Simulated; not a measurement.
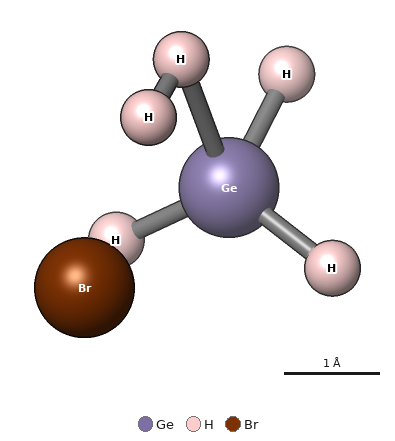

**Figure 1.** The structure as given in the input (ball-and-stick view, seen at a tilt). Sticks mark near contacts. Bond lengths as drawn: Ge–H 1.51 to 1.84 Å and H–H 0.83 Å.

## Molecular dynamics of GeH5Br (part 1 of 3)

GeH5Br, computed with RHF/def2-SVP.

It belongs to a series of runs on one base structure; here: dynamics from the highest image of the converged band.

Log
```
Engine: dft, aarch64-unknown-linux-gnu
Functional definition: HF
  exchange = exact_x
  correlation = 0
943 factors; integrals over basis functions are off by at most 5.7e-4 eV
mean field evaluation 1: about -126531.7658 eV, gradient 2.0e1 eV
mean field evaluation 2: about -126531.7823 eV, gradient 2.0e1 eV
mean field evaluation 4: about -126533.3656 eV, gradient 2.2e0 eV
mean field evaluation 8: about -126533.3790 eV, gradient 1.2e-1 eV
mean field -126533.37909396 eV, -4650.0159142981 hartree, gradient 2.2e-5 eV, S^2 0.000000; 0 other end points of the search recorded, 0 dependent functions left out
the calculation of the forces begins
reference -126533.37909396 eV, -4650.0159142981 hartree; 36, 36 occupied and 53, 53 virtual orbitals, 943 factors
md step     0: t =     0.00 fs  T =   100.0 K  F+E_penalty+E_count = -126533.37909396 eV  E_kin = 0.064630 eV  conserved = -126533.31446396 eV  (34 SCF iters)
these checks for a lower state are left out or cut short: starts, cluster_reference, orbital_swaps, neighbouring_geometries, increment
943 factors; integrals over basis functions are off by at most 5.6e-4 eV
mean field evaluation 16: about -126533.3772 eV, gradient 7.0e-4 eV
mean field -126533.37724293 eV, -4650.0158462743 hartree, gradient 1.4e-5 eV, S^2 0.000000; 0 other end points of the search recorded, 0 dependent functions left out
the calculation of the forces begins
reference -126533.37724293 eV, -4650.0158462743 hartree; 36, 36 occupied and 53, 53 virtual orbitals, 943 factors
md step     1: t =     0.50 fs  T =    97.2 K  F+E_penalty+E_count = -126533.37724293 eV  E_kin = 0.062791 eV  conserved = -126533.31445207 eV  (25 SCF iters)
[... from here on the SCF iterations and repeated set-up lines of each step are left out, up to the last step ...]
md step     2: t =     1.00 fs  T =    89.6 K  F+E_penalty+E_count = -126533.37229251 eV  E_kin = 0.057892 eV  conserved = -126533.31440075 eV  (25 SCF iters)
md step     3: t =     1.50 fs  T =    78.5 K  F+E_penalty+E_count = -126533.36508443 eV  E_kin = 0.050766 eV  conserved = -126533.31431800 eV  (26 SCF iters)
md step     4: t =     2.00 fs  T =    66.1 K  F+E_penalty+E_count = -126533.35694360 eV  E_kin = 0.042723 eV  conserved = -126533.31422080 eV  (25 SCF iters)
md step     5: t =     2.50 fs  T =    54.6 K  F+E_penalty+E_count = -126533.34941038 eV  E_kin = 0.035278 eV  conserved = -126533.31413236 eV  (27 SCF iters)
md step     6: t =     3.00 fs  T =    46.1 K  F+E_penalty+E_count = -126533.34388391 eV  E_kin = 0.029809 eV  conserved = -126533.31407444 eV  (25 SCF iters)
md step     7: t =     3.50 fs  T =    42.1 K  F+E_penalty+E_count = -126533.34127741 eV  E_kin = 0.027215 eV  conserved = -126533.31406196 eV  (25 SCF iters)
md step     8: t =     4.00 fs  T =    42.8 K  F+E_penalty+E_count = -126533.34178922 eV  E_kin = 0.027692 eV  conserved = -126533.31409728 eV  (25 SCF iters)
md step     9: t =     4.50 fs  T =    47.5 K  F+E_penalty+E_count = -126533.34486932 eV  E_kin = 0.030700 eV  conserved = -126533.31416900 eV  (25 SCF iters)
md step    10: t =     5.00 fs  T =    54.4 K  F+E_penalty+E_count = -126533.34939112 eV  E_kin = 0.035135 eV  conserved = -126533.31425632 eV  (25 SCF iters)
md step    11: t =     5.50 fs  T =    61.3 K  F+E_penalty+E_count = -126533.35396677 eV  E_kin = 0.039629 eV  conserved = -126533.31433767 eV  (25 SCF iters)
md step    12: t =     6.00 fs  T =    66.4 K  F+E_penalty+E_count = -126533.35729546 eV  E_kin = 0.042901 eV  conserved = -126533.31439440 eV  (25 SCF iters)
md step    13: t =     6.50 fs  T =    68.1 K  F+E_penalty+E_count = -126533.35845340 eV  E_kin = 0.044037 eV  conserved = -126533.31441626 eV  (25 SCF iters)
md step    14: t =     7.00 fs  T =    66.0 K  F+E_penalty+E_count = -126533.35705788 eV  E_kin = 0.042656 eV  conserved = -126533.31440208 eV  (25 SCF iters)
md step    15: t =     7.50 fs  T =    60.2 K  F+E_penalty+E_count = -126533.35329366 eV  E_kin = 0.038936 eV  conserved = -126533.31435798 eV  (25 SCF iters)
md step    16: t =     8.00 fs  T =    51.9 K  F+E_penalty+E_count = -126533.34782593 eV  E_kin = 0.033532 eV  conserved = -126533.31429416 eV  (25 SCF iters)
md step    17: t =     8.50 fs  T =    42.4 K  F+E_penalty+E_count = -126533.34164226 eV  E_kin = 0.027420 eV  conserved = -126533.31422251 eV  (25 SCF iters)
md step    18: t =     9.00 fs  T =    33.6 K  F+E_penalty+E_count = -126533.33586434 eV  E_kin = 0.021710 eV  conserved = -126533.31415460 eV  (25 SCF iters)
md step    19: t =     9.50 fs  T =    27.0 K  F+E_penalty+E_count = -126533.33156254 eV  E_kin = 0.017462 eV  conserved = -126533.31410015 eV  (24 SCF iters)
md step    20: t =    10.00 fs  T =    24.0 K  F+E_penalty+E_count = -126533.32959647 eV  E_kin = 0.015530 eV  conserved = -126533.31406676 eV  (24 SCF iters)
md step    21: t =    10.50 fs  T =    25.4 K  F+E_penalty+E_count = -126533.33049413 eV  E_kin = 0.016435 eV  conserved = -126533.31405884 eV  (25 SCF iters)
md step    22: t =    11.00 fs  T =    31.4 K  F+E_penalty+E_count = -126533.33438006 eV  E_kin = 0.020303 eV  conserved = -126533.31407718 eV  (25 SCF iters)
md step    23: t =    11.50 fs  T =    41.5 K  F+E_penalty+E_count = -126533.34095890 eV  E_kin = 0.026839 eV  conserved = -126533.31411965 eV  (25 SCF iters)
md step    24: t =    12.00 fs  T =    54.7 K  F+E_penalty+E_count = -126533.34955506 eV  E_kin = 0.035375 eV  conserved = -126533.31418001 eV  (25 SCF iters)
md step    25: t =    12.50 fs  T =    69.6 K  F+E_penalty+E_count = -126533.35921268 eV  E_kin = 0.044964 eV  conserved = -126533.31424886 eV  (25 SCF iters)
md step    26: t =    13.00 fs  T =    84.4 K  F+E_penalty+E_count = -126533.36884872 eV  E_kin = 0.054535 eV  conserved = -126533.31431404 eV  (36 SCF iters)
md step    27: t =    13.50 fs  T =    97.6 K  F+E_penalty+E_count = -126533.37744790 eV  E_kin = 0.063086 eV  conserved = -126533.31436202 eV  (25 SCF iters)
md step    28: t =    14.00 fs  T =   108.1 K  F+E_penalty+E_count = -126533.38427655 eV  E_kin = 0.069896 eV  conserved = -126533.31438021 eV  (26 SCF iters)
md step    29: t =    14.50 fs  T =   115.6 K  F+E_penalty+E_count = -126533.38907915 eV  E_kin = 0.074720 eV  conserved = -126533.31435947 eV  (26 SCF iters)
md step    30: t =    15.00 fs  T =   120.6 K  F+E_penalty+E_count = -126533.39221371 eV  E_kin = 0.077916 eV  conserved = -126533.31429766 eV  (26 SCF iters)
md step    31: t =    15.50 fs  T =   124.5 K  F+E_penalty+E_count = -126533.39467817 eV  E_kin = 0.080477 eV  conserved = -126533.31420140 eV  (26 SCF iters)
md step    32: t =    16.00 fs  T =   129.8 K  F+E_penalty+E_count = -126533.39799995 eV  E_kin = 0.083913 eV  conserved = -126533.31408648 eV  (26 SCF iters)
md step    33: t =    16.50 fs  T =   139.3 K  F+E_penalty+E_count = -126533.40399216 eV  E_kin = 0.090020 eV  conserved = -126533.31397234 eV  (26 SCF iters)
md step    34: t =    17.00 fs  T =   155.6 K  F+E_penalty+E_count = -126533.41444172 eV  E_kin = 0.100564 eV  conserved = -126533.31387811 eV  (32 SCF iters)
md step    35: t =    17.50 fs  T =   181.0 K  F+E_penalty+E_count = -126533.43082049 eV  E_kin = 0.117007 eV  conserved = -126533.31381364 eV  (31 SCF iters)
md step    36: t =    18.00 fs  T =   217.2 K  F+E_penalty+E_count = -126533.45413627 eV  E_kin = 0.140361 eV  conserved = -126533.31377528 eV  (32 SCF iters)
md step    37: t =    18.50 fs  T =   265.0 K  F+E_penalty+E_count = -126533.48499312 eV  E_kin = 0.171248 eV  conserved = -126533.31374491 eV  (32 SCF iters)
md step    38: t =    19.00 fs  T =   325.2 K  F+E_penalty+E_count = -126533.52386642 eV  E_kin = 0.210169 eV  conserved = -126533.31369755 eV  (31 SCF iters)
md step    39: t =    19.50 fs  T =   399.0 K  F+E_penalty+E_count = -126533.57150805 eV  E_kin = 0.257899 eV  conserved = -126533.31360879 eV  (30 SCF iters)
md step    40: t =    20.00 fs  T =   488.8 K  F+E_penalty+E_count = -126533.62934832 eV  E_kin = 0.315883 eV  conserved = -126533.31346554 eV  (30 SCF iters)
md step    41: t =    20.50 fs  T =   597.9 K  F+E_penalty+E_count = -126533.69972246 eV  E_kin = 0.386437 eV  conserved = -126533.31328528 eV  (30 SCF iters)
md step    42: t =    21.00 fs  T =   731.2 K  F+E_penalty+E_count = -126533.78568119 eV  E_kin = 0.472545 eV  conserved = -126533.31313618 eV  (30 SCF iters)
md step    43: t =    21.50 fs  T =   892.6 K  F+E_penalty+E_count = -126533.89006637 eV  E_kin = 0.576893 eV  conserved = -126533.31317369 eV  (30 SCF iters)
md step    44: t =    22.00 fs  T =  1082.6 K  F+E_penalty+E_count = -126534.01337077 eV  E_kin = 0.699700 eV  conserved = -126533.31367101 eV  (30 SCF iters)
md step    45: t =    22.50 fs  T =  1291.9 K  F+E_penalty+E_count = -126534.14994642 eV  E_kin = 0.834926 eV  conserved = -126533.31501993 eV  (30 SCF iters)
md step    46: t =    23.00 fs  T =  1493.4 K  F+E_penalty+E_count = -126534.28274890 eV  E_kin = 0.965162 eV  conserved = -126533.31758738 eV  (29 SCF iters)
md step    47: t =    23.50 fs  T =  1636.4 K  F+E_penalty+E_count = -126534.37892032 eV  E_kin = 1.057617 eV  conserved = -126533.32130319 eV  (28 SCF iters)
md step    48: t =    24.00 fs  T =  1651.7 K  F+E_penalty+E_count = -126534.39244705 eV  E_kin = 1.067497 eV  conserved = -126533.32495046 eV  (29 SCF iters)
md step    49: t =    24.50 fs  T =  1482.5 K  F+E_penalty+E_count = -126534.28384458 eV  E_kin = 0.958154 eV  conserved = -126533.32569073 eV  (29 SCF iters)
md step    50: t =    25.00 fs  T =  1146.5 K  F+E_penalty+E_count = -126534.06144824 eV  E_kin = 0.740966 eV  conserved = -126533.32048199 eV  (29 SCF iters)
md step    51: t =    25.50 fs  T =   787.4 K  F+E_penalty+E_count = -126533.81962776 eV  E_kin = 0.508900 eV  conserved = -126533.31072825 eV  (31 SCF iters)
md step    52: t =    26.00 fs  T =   626.1 K  F+E_penalty+E_count = -126533.70940767 eV  E_kin = 0.404640 eV  conserved = -126533.30476745 eV  (29 SCF iters)
md step    53: t =    26.50 fs  T =   788.6 K  F+E_penalty+E_count = -126533.81872034 eV  E_kin = 0.509700 eV  conserved = -126533.30902055 eV  (30 SCF iters)
md step    54: t =    27.00 fs  T =  1187.0 K  F+E_penalty+E_count = -126534.08577568 eV  E_kin = 0.767148 eV  conserved = -126533.31862761 eV  (29 SCF iters)
md step    55: t =    27.50 fs  T =  1608.0 K  F+E_penalty+E_count = -126534.36421230 eV  E_kin = 1.039278 eV  conserved = -126533.32493452 eV  (30 SCF iters)
md step    56: t =    28.00 fs  T =  1888.2 K  F+E_penalty+E_count = -126534.54591222 eV  E_kin = 1.220371 eV  conserved = -126533.32554162 eV  (29 SCF iters)
md step    57: t =    28.50 fs  T =  1983.0 K  F+E_penalty+E_count = -126534.60455437 eV  E_kin = 1.281603 eV  conserved = -126533.32295128 eV  (30 SCF iters)
md step    58: t =    29.00 fs  T =  1928.4 K  F+E_penalty+E_count = -126534.56613167 eV  E_kin = 1.246293 eV  conserved = -126533.31983846 eV  (30 SCF iters)
md step    59: t =    29.50 fs  T =  1783.8 K  F+E_penalty+E_count = -126534.47026381 eV  E_kin = 1.152858 eV  conserved = -126533.31740598 eV  (30 SCF iters)
md step    60: t =    30.00 fs  T =  1600.6 K  F+E_penalty+E_count = -126534.35027980 eV  E_kin = 1.034468 eV  conserved = -126533.31581173 eV  (31 SCF iters)
md step    61: t =    30.50 fs  T =  1414.4 K  F+E_penalty+E_count = -126534.22895540 eV  E_kin = 0.914136 eV  conserved = -126533.31481975 eV  (31 SCF iters)
md step    62: t =    31.00 fs  T =  1248.2 K  F+E_penalty+E_count = -126534.12085621 eV  E_kin = 0.806684 eV  conserved = -126533.31417223 eV  (32 SCF iters)
md step    63: t =    31.50 fs  T =  1117.1 K  F+E_penalty+E_count = -126534.03567231 eV  E_kin = 0.721973 eV  conserved = -126533.31369890 eV  (32 SCF iters)
md step    64: t =    32.00 fs  T =  1032.4 K  F+E_penalty+E_count = -126533.98055788 eV  E_kin = 0.667237 eV  conserved = -126533.31332089 eV  (32 SCF iters)
md step    65: t =    32.50 fs  T =  1003.0 K  F+E_penalty+E_count = -126533.96123317 eV  E_kin = 0.648208 eV  conserved = -126533.31302541 eV  (33 SCF iters)
md step    66: t =    33.00 fs  T =  1035.6 K  F+E_penalty+E_count = -126533.98213375 eV  E_kin = 0.669286 eV  conserved = -126533.31284738 eV  (31 SCF iters)
md step    67: t =    33.50 fs  T =  1134.2 K  F+E_penalty+E_count = -126534.04586483 eV  E_kin = 0.733002 eV  conserved = -126533.31286251 eV  (31 SCF iters)
md step    68: t =    34.00 fs  T =  1298.0 K  F+E_penalty+E_count = -126534.15206398 eV  E_kin = 0.838877 eV  conserved = -126533.31318691 eV  (31 SCF iters)
md step    69: t =    34.50 fs  T =  1519.0 K  F+E_penalty+E_count = -126534.29568923 eV  E_kin = 0.981711 eV  conserved = -126533.31397865 eV  (31 SCF iters)
md step    70: t =    35.00 fs  T =  1778.4 K  F+E_penalty+E_count = -126534.46478501 eV  E_kin = 1.149372 eV  conserved = -126533.31541327 eV  (31 SCF iters)
md step    71: t =    35.50 fs  T =  2043.2 K  F+E_penalty+E_count = -126534.63812555 eV  E_kin = 1.320502 eV  conserved = -126533.31762376 eV  (30 SCF iters)
md step    72: t =    36.00 fs  T =  2264.3 K  F+E_penalty+E_count = -126534.78391306 eV  E_kin = 1.463414 eV  conserved = -126533.32049909 eV  (31 SCF iters)
md step    73: t =    36.50 fs  T =  2381.6 K  F+E_penalty+E_count = -126534.86253859 eV  E_kin = 1.539213 eV  conserved = -126533.32332515 eV  (30 SCF iters)
md step    74: t =    37.00 fs  T =  2342.9 K  F+E_penalty+E_count = -126534.83862955 eV  E_kin = 1.514236 eV  conserved = -126533.32439401 eV  (29 SCF iters)
md step    75: t =    37.50 fs  T =  2143.5 K  F+E_penalty+E_count = -126534.70676891 eV  E_kin = 1.385329 eV  conserved = -126533.32144014 eV  (29 SCF iters)
md step    76: t =    38.00 fs  T =  1868.5 K  F+E_penalty+E_count = -126534.52178389 eV  E_kin = 1.207621 eV  conserved = -126533.31416293 eV  (29 SCF iters)
md step    77: t =    38.50 fs  T =  1685.7 K  F+E_penalty+E_count = -126534.39670185 eV  E_kin = 1.089438 eV  conserved = -126533.30726368 eV  (29 SCF iters)
md step    78: t =    39.00 fs  T =  1740.7 K  F+E_penalty+E_count = -126534.43241574 eV  E_kin = 1.125026 eV  conserved = -126533.30739004 eV  (29 SCF iters)
md step    79: t =    39.50 fs  T =  2030.6 K  F+E_penalty+E_count = -126534.62696090 eV  E_kin = 1.312350 eV  conserved = -126533.31461091 eV  (29 SCF iters)
md step    80: t =    40.00 fs  T =  2402.0 K  F+E_penalty+E_count = -126534.87470821 eV  E_kin = 1.552440 eV  conserved = -126533.32226823 eV  (29 SCF iters)
md step    81: t =    40.50 fs  T =  2679.6 K  F+E_penalty+E_count = -126535.05730846 eV  E_kin = 1.731832 eV  conserved = -126533.32547634 eV  (30 SCF iters)
md step    82: t =    41.00 fs  T =  2772.8 K  F+E_penalty+E_count = -126535.11649373 eV  E_kin = 1.792091 eV  conserved = -126533.32440267 eV  (30 SCF iters)
md step    83: t =    41.50 fs  T =  2687.2 K  F+E_penalty+E_count = -126535.05803479 eV  E_kin = 1.736713 eV  conserved = -126533.32132145 eV  (31 SCF iters)
md step    84: t =    42.00 fs  T =  2480.8 K  F+E_penalty+E_count = -126534.92140532 eV  E_kin = 1.603351 eV  conserved = -126533.31805448 eV  (30 SCF iters)
md step    85: t =    42.50 fs  T =  2223.3 K  F+E_penalty+E_count = -126534.75239144 eV  E_kin = 1.436913 eV  conserved = -126533.31547884 eV  (31 SCF iters)
md step    86: t =    43.00 fs  T =  1972.3 K  F+E_penalty+E_count = -126534.58857688 eV  E_kin = 1.274729 eV  conserved = -126533.31384748 eV  (31 SCF iters)
md step    87: t =    43.50 fs  T =  1765.9 K  F+E_penalty+E_count = -126534.45439032 eV  E_kin = 1.141304 eV  conserved = -126533.31308615 eV  (31 SCF iters)
md step    88: t =    44.00 fs  T =  1622.4 K  F+E_penalty+E_count = -126534.36151105 eV  E_kin = 1.048557 eV  conserved = -126533.31295442 eV  (31 SCF iters)
md step    89: t =    44.50 fs  T =  1545.6 K  F+E_penalty+E_count = -126534.31209059 eV  E_kin = 0.998934 eV  conserved = -126533.31315612 eV  (32 SCF iters)
md step    90: t =    45.00 fs  T =  1531.1 K  F+E_penalty+E_count = -126534.30301471 eV  E_kin = 0.989576 eV  conserved = -126533.31343891 eV  (32 SCF iters)
md step    91: t =    45.50 fs  T =  1572.0 K  F+E_penalty+E_count = -126534.32966654 eV  E_kin = 1.016003 eV  conserved = -126533.31366333 eV  (32 SCF iters)
md step    92: t =    46.00 fs  T =  1662.3 K  F+E_penalty+E_count = -126534.38811609 eV  E_kin = 1.074322 eV  conserved = -126533.31379386 eV  (32 SCF iters)
md step    93: t =    46.50 fs  T =  1797.3 K  F+E_penalty+E_count = -126534.47555471 eV  E_kin = 1.161617 eV  conserved = -126533.31393724 eV  (29 SCF iters)
md step    94: t =    47.00 fs  T =  1972.5 K  F+E_penalty+E_count = -126534.58905374 eV  E_kin = 1.274814 eV  conserved = -126533.31423933 eV  (29 SCF iters)
md step    95: t =    47.50 fs  T =  2179.3 K  F+E_penalty+E_count = -126534.72338627 eV  E_kin = 1.408491 eV  conserved = -126533.31489547 eV  (31 SCF iters)
md step    96: t =    48.00 fs  T =  2401.5 K  F+E_penalty+E_count = -126534.86822056 eV  E_kin = 1.552104 eV  conserved = -126533.31611646 eV  (31 SCF iters)
md step    97: t =    48.50 fs  T =  2610.6 K  F+E_penalty+E_count = -126535.00527424 eV  E_kin = 1.687219 eV  conserved = -126533.31805557 eV  (31 SCF iters)
```

The run behind this (7 atoms in its input) took 6.6 min of wall time on one thread of Arm Neoverse V2, with a peak memory of 0.18 GiB. Command: `dft run input.yaml --threads 1 --pin off --max-ram 2048MiB --backend cpu --events-out ev --progress --plain --runs-dir out`. The host was shared, so the time is rough. The program was a development build.
